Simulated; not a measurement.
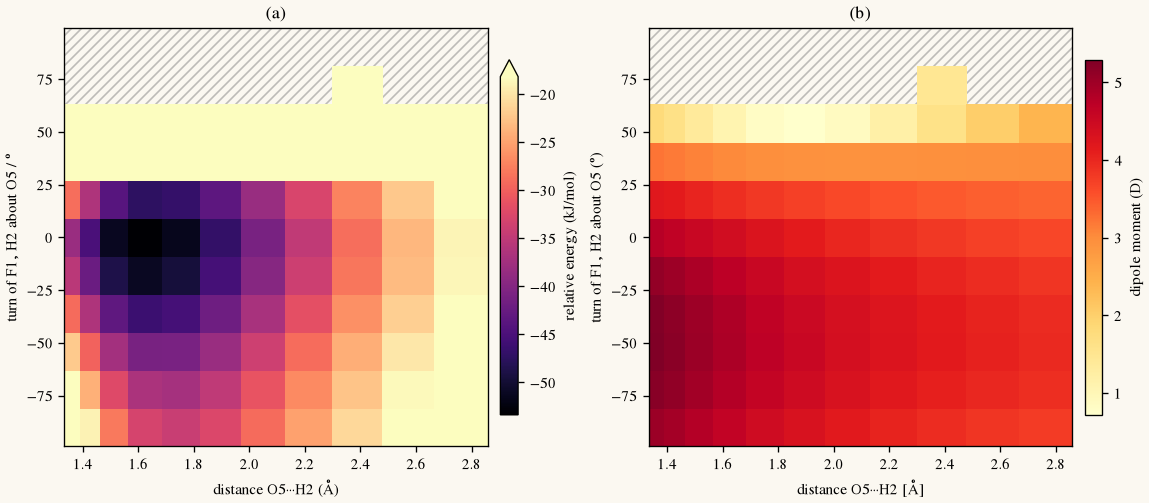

The pair FH···C₂H₆O. The turn is about an axis along (−0.84, −0.53, −0.12) in the frame of the relaxed pair, normal to the line between the partners. First axis: distance O5···H2. Second axis: turn of F1, H2 about O5. Grid: 11 × 11 points. At 21 points there is no value (left out of the scan, as a rule where atoms come close). Energies: kJ/mol, counted from the two partners far apart, frozen as in the relaxed pair, each in its own basis (no counterpoise correction). These are results of RKS B3LYP-D4/def2-SVPD, not measurements.

Panel (a) is the energy; panel (b) is the computed dipole moment, in D.

In the figure: one coloured cell a grid point, one colour for all values above the top of the scale, hatched blanks where no value was computed.

Q: How does the dipole moment vary over the map, and what is it at the lowest grid point?

A: Leaving out the highest fifth of the energies, it runs from 2.95 D at distance O5···H2 = 2.386 Å, turn of F1, H2 about O5 = 36° to 5.29 D at distance O5···H2 = 1.362 Å, turn of F1, H2 about O5 = −54°. At the lowest grid point, distance O5···H2 = 1.621 Å, turn of F1, H2 about O5 = 0°, it is 4.42 D.

The run behind this (11 atoms in its input) needed 12 min of wall time on one thread of Arm Neoverse V1. The command was `dft run input.yaml --threads 1 --pin off --max-ram 2560MiB --backend cpu --events-out ev --progress --plain --runs-dir out`. The host was shared, so the time is rough. The program was a development build.
